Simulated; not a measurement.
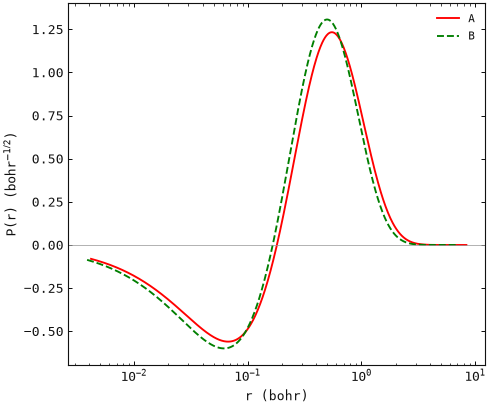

Two nuclei with the same 10 electrons, [Ne], were computed: Al³⁺; Mg²⁺. The calculation used the in-house radial solver at this level: non-relativistic Kohn-Sham, exchange-only LDA, spin-polarised, spherical densities, point nucleus.

The plot shows P(r) = r R(r) of the 2s up orbital in both runs.

Question: Assign A and B.

Answer: A is Mg²⁺ (⟨r⟩ = 0.701 bohr, eigenvalue −97.2 eV); B is Al³⁺ (⟨r⟩ = 0.628 bohr, eigenvalue −139.5 eV). The larger nuclear charge pulls the orbital in.

Two timed runs behind this needed 1.6 s of wall time each, on one thread (processor not recorded).
